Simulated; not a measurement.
# Single-point calculation, with input and output: WS$_{2}$

The run: single-point calculation of WS$_{2}$ (R3m, 3 atoms in the cell). Method and program: DFT, hse6, plane waves, PAW.

The structure was built on a prototype by a generator. The geometry comes from this level: r2scan-rvv10.

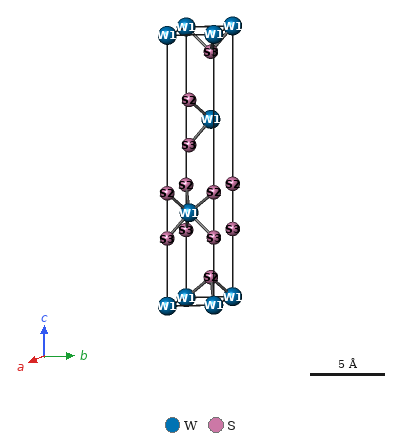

Fig. 1: The structure as given in the input (ball-and-stick view of the cell 3 times as large as that of the calculation, set on its symmetry axes, seen slightly off an axis; atoms are numbered from 1 in the order of the input).

### The input
```yaml
crystal:
  lattice:
    - [1.5858866948, 0.9156121101, 6.2374697496]
    - [-1.5858866948, 0.9156121101, 6.2374697496]
    - [0.0, -1.8312242203, 6.2374697496]
  atoms:
    - { symbol: W, position: [-1.15685e-05, -1.15685e-05, -1.15685e-05] }
    - { symbol: S, position: [0.4167981689, 0.4167981689, 0.4167981689] }
    - { symbol: S, position: [0.2498800663, 0.2498800663, 0.2498800663] }
kpoints:
  mp_grid: { grid: [6, 6, 6] }
hamiltonian:
  xc: hse6
scf:
  occupations: { method: fixed }
  n_extra_bands: 4
output:
  forces: true
  stress: true
  eigenvalues: true
```

Launched with:
```bash
dft run input.yaml --threads 4 --pin off --max-ram 3686MiB --backend cpu --events-out ev --progress --plain --runs-dir out
```

### Output
```
Error: YAML parse error: error: line 13 column 7: hamiltonian.xc: unknown variant `hse6`, expected one of `lda`, `lda-pw`, `pw92`, `pbe`, `pbesol`, `rpbe`, `revpbe`, `blyp`, `pbe0`, `revpbe0`, `b3lyp`, `b3lyp5`, `hse06`, `wpbeh`, `hiss`, `lc_wpbe`, `cam_b3lyp`, `hf`, `r2scan`, `r2scanh`, `r2scan0`, `r2scan50`
  --> <input>:13:7
   |
11 |   mp_grid: { grid: [6, 6, 6] }
12 | hamiltonian:
13 |   xc: hse6
   |       ^ hamiltonian.xc: unknown variant `hse6`, expected one of `lda`, `lda-pw`, `pw92`, `pbe`, `pbesol`, `rpbe`, `revpbe`, `blyp`, `pbe0`, `revpbe0`, `b3lyp`, `b3lyp5`, `hse06`, `wpbeh`, `hiss`, `lc_wpbe`, `cam_b3lyp`, `hf`, `r2scan`, `r2scanh`, `r2scan0`, `r2scan50`
14 | scf:
15 |   occupations: { method: fixed }
   |
```

### Outcome

```tsv
quantity	value
outcome	refused by the program
space group (tolerance 0.01 Å)	R3m (160)
hardware	4 threads of Arm Neoverse V1, 24 GiB of memory available, shared host
```

### What went wrong

Some settings of this run were drawn to be unusual or wrong. The program refused the input: “YAML parse error: error: line 13 column 7: hamiltonian.xc: unknown variant `hse6`, expected one of `lda`, `lda-pw`, `pw92`, `pbe`, `pbesol`, `rpbe`, `revpbe`, `blyp`, `pbe0`, `revpbe0`, `b3lyp`, `b3lyp5`, `hse06`, `wpbeh`, `hiss`, `lc_wpbe`, `cam_b3lyp`, `hf`, `r2scan`, `r2scanh`, `r2scan0`, `r2scan50` --> …”

Time and hardware: the run behind this (3 atoms in its input) lasted 0.01 s of wall time on 4 threads of Arm Neoverse V1. The machine was shared with other jobs. The program was a development build.
